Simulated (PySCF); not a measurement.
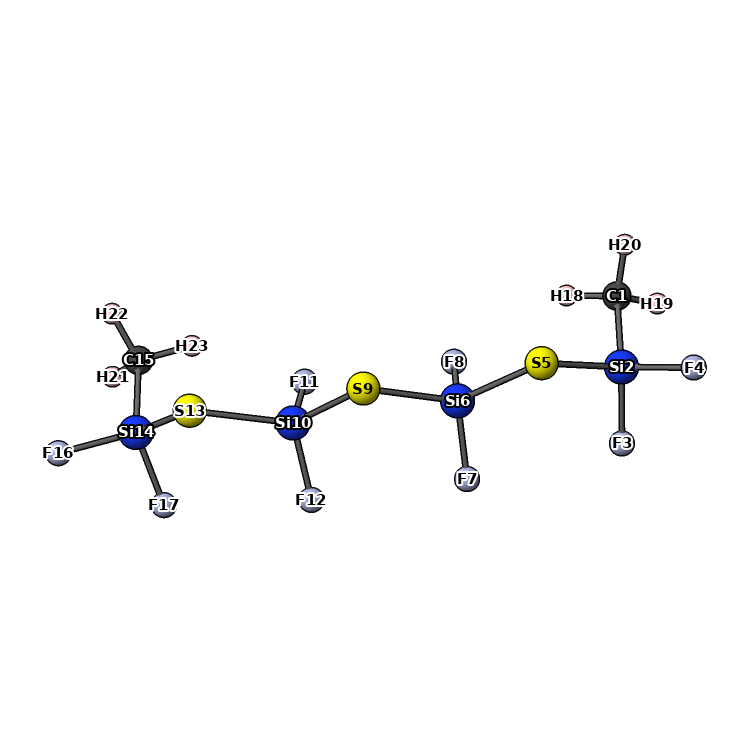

The questions are on isotropic NMR shieldings of the H atoms. The geometry was computed by an optimisation with GFN2-xTB. No frequency run is at hand to confirm it as a minimum. Properties computed with GIAO KT3/pcSseg-1 NMR shielding, non-relativistic, gas phase (PySCF 2.14.0).

List the isotropic NMR shieldings of the H atoms.

| atom | σ (ppm) |
| --- | --- |
| H18 | 30.78 |
| H19 | 31.04 |
| H20 | 31.08 |
| H21 | 31.04 |
| H22 | 31.08 |
| H23 | 30.78 |

The geometry is semi-empirical. Around Si such bond lengths and angles can be off by a tenth of an ångström or more and by several degrees, and values that hang on the shape move with them.

Time and hardware: the KT3/pcSseg-1 NMR shielding run behind this (23 atoms in its input) took 36 s of wall time on one thread of Arm Neoverse N1, with a peak memory of 0.57 GiB. The host was shared with other jobs.
